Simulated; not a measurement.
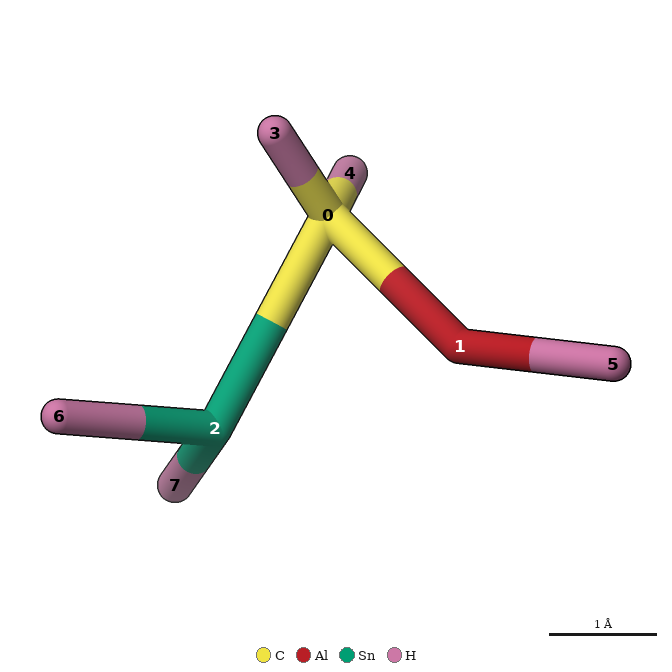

The picture shows the input geometry. Atoms are numbered from 0, in the order of the input.

Input file:

```yaml
crystal:
  periodic: [false, false, false]
  atoms:
    - {symbol: C, position_ang: [-0.827511, 0.226223, -0.522341]}
    - {symbol: Al, position_ang: [-0.030228, 1.312379, 0.852147]}
    - {symbol: Sn, position_ang: [0.994209, -0.914895, 0.175558]}
    - {symbol: H, position_ang: [-1.765688, -0.297679, -0.327247]}
    - {symbol: H, position_ang: [-0.797770, 0.540466, -1.567524]}
    - {symbol: H, position_ang: [-0.129838, 2.673383, 1.657561]}
    - {symbol: H, position_ang: [0.549192, -2.448789, 0.783120]}
    - {symbol: H, position_ang: [2.099733, -1.148090, -1.106973]}
basis:
  gaussian: {orbitals: def2-SVP}
hamiltonian: {xc: {name: PBE}, dispersion: d4}
md: {timestep: 1 fs, n_steps: 50, ensemble: nvt_nose_hoover, temperature: 700, initial_velocities: maxwell_boltzmann, seed: 74}
```

It was started with:

```sh
dft run in.yaml --threads 2 --pin off --events-out ev --progress --plain --max-ram 4352MiB
```

Output (its end):

```
mean field -13536.26458755 eV, -497.4485483827 hartree, gradient 2.1e-5 eV, S^2 0.000000; 1 other end points of the search recorded, 0 dependent functions left out
the calculation of the forces begins
reference -13536.26463083 eV, -497.4485499734 hartree; 23, 23 occupied and 60, 60 virtual orbitals, 932 factors
md step    50: t =    50.00 fs  T =   666.2 K  F+E_penalty+E_count = -13536.42260181 eV  E_kin = 0.516689 eV  conserved = -13535.94242388 eV  (28 SCF iters, 3 dispersion substeps)
Total energy: -13536.42264509 eV, -497.4543568903 hartree
Atom 0 at    -0.815984     0.228716    -0.502711 Å, force    -1.046629     0.099512    -0.553030 eV/Å
Atom 1 at    -0.063303     1.382674     0.859030 Å, force     0.345050    -0.659363    -0.212663 eV/Å
Atom 2 at     1.002856    -0.928763     0.170622 Å, force    -0.208420    -0.452581     1.041442 eV/Å
Atom 3 at    -1.847647    -0.223019    -0.417031 Å, force     0.495348     0.299830    -0.024373 eV/Å
Atom 4 at    -0.661175     0.524378    -1.578613 Å, force    -0.015521    -0.098246     0.430131 eV/Å
Atom 5 at    -0.152103     2.524331     1.941906 Å, force    -0.125009     0.271512     0.155556 eV/Å
Atom 6 at     0.494516    -2.513860     0.904755 Å, force     0.221926     0.706819    -0.332035 eV/Å
Atom 7 at     1.851714    -1.270706    -1.248898 Å, force     0.333255    -0.167481    -0.505028 eV/Å
Dipole moment:    -0.174193     0.371382     0.008584 e Å
```

Self-consistency was reached.

Cost: the run behind this (8 atoms in its input) took 1.9 min on 2 threads of Intel Xeon Platinum 8259CL. The host was shared, and the program was a development build.
